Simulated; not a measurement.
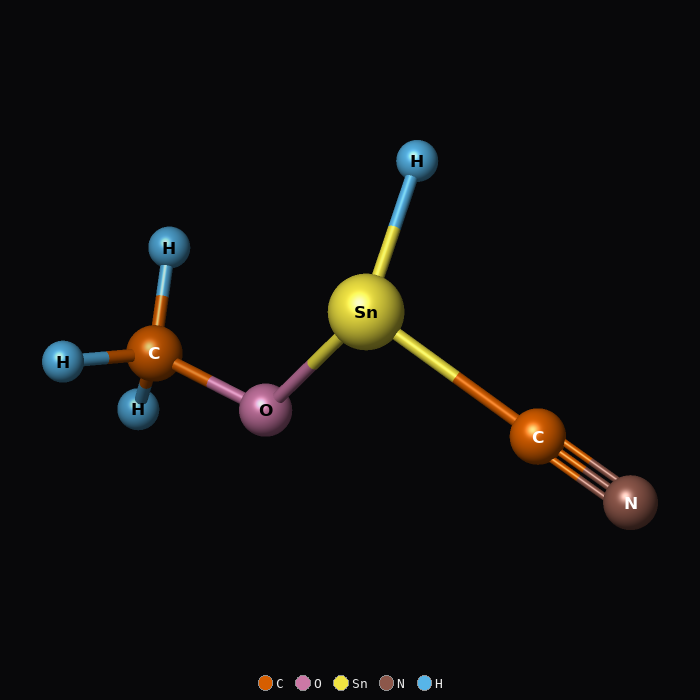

The picture shows the input geometry.

Input:

```yaml
crystal:
  periodic: [false, false, false]
  atoms:
    - {symbol: C, position_ang: [0.463138, -1.652458, -0.351009]}
    - {symbol: O, position_ang: [0.289794, -0.279138, -0.600033]}
    - {symbol: Sn, position_ang: [0.201945, 1.033873, 0.855439]}
    - {symbol: C, position_ang: [-0.513093, 2.720633, -0.216767]}
    - {symbol: N, position_ang: [-0.823638, 3.702837, -0.736068]}
    - {symbol: H, position_ang: [-0.127756, -2.012105, 0.502050]}
    - {symbol: H, position_ang: [1.515634, -1.902634, -0.174194]}
    - {symbol: H, position_ang: [0.133109, -2.196720, -1.240227]}
    - {symbol: H, position_ang: [-1.050733, 0.539511, 1.943909]}
basis:
  gaussian: {orbitals: def2-SVP}
magnetization: {spin_polarized: false, initial_magnetization: 1}
hamiltonian: {xc: {name: r2SCAN}}
md: {timestep: 0.5 fs, n_steps: 50, ensemble: nvt_nose_hoover, temperature: 1500, initial_velocities: maxwell_boltzmann, seed: 405}
```

It was started with:

```sh
dft run in.yaml --threads 2 --pin off --events-out ev --progress --plain --max-ram 32768MiB --backend cpu
```

Output (its end):

```
mean field -11499.68125342 eV, -422.6054912991 hartree, gradient 2.7e-5 eV, S^2 0.750000; 5 other end points of the search recorded, 0 dependent functions left out
the calculation of the forces begins
reference -11499.68126557 eV, -422.6054917457 hartree; 27, 26 occupied and 75, 76 virtual orbitals, 1154 factors
md step    50: t =    25.00 fs  T =   856.1 K  F+E_penalty+E_count = -11499.68125342 eV  E_kin = 0.774614 eV  conserved = -11498.92410934 eV  (139 SCF iters)
Total energy: -11499.68126557 eV, -422.6054917457 hartree
Atom 0 at     0.359512    -1.577613    -0.323382 Å, force    -2.846519    -0.191248    -3.014427 eV/Å
Atom 1 at     0.342618    -0.234884    -0.706764 Å, force     0.731051    -0.390372     0.533521 eV/Å
Atom 2 at     0.218609     1.034471     0.881996 Å, force    -0.680428    -0.012218    -0.800801 eV/Å
Atom 3 at    -0.411756     2.652036    -0.375211 Å, force     0.186914     0.346222     0.378513 eV/Å
Atom 4 at    -0.949451     3.641813    -0.679075 Å, force    -0.035233     0.162682    -0.282590 eV/Å
Atom 5 at    -0.366165    -1.864051     0.390576 Å, force    -1.200348     0.063594     1.799399 eV/Å
Atom 6 at     1.247200    -2.008879    -0.057244 Å, force     3.357863    -0.769198     0.930652 eV/Å
Atom 7 at     0.008790    -2.263059    -1.155246 Å, force     0.395745     0.864904    -0.091184 eV/Å
Atom 8 at    -1.444987     0.564713     1.186702 Å, force     0.090955    -0.074367     0.546917 eV/Å
Dipole moment:     0.407741    -0.839930     0.726770 e Å
```

The run converged.

The run behind this (9 atoms in its input) took 4 min on 2 threads of AMD EPYC 7R13. The host was shared, and the program was a development build.
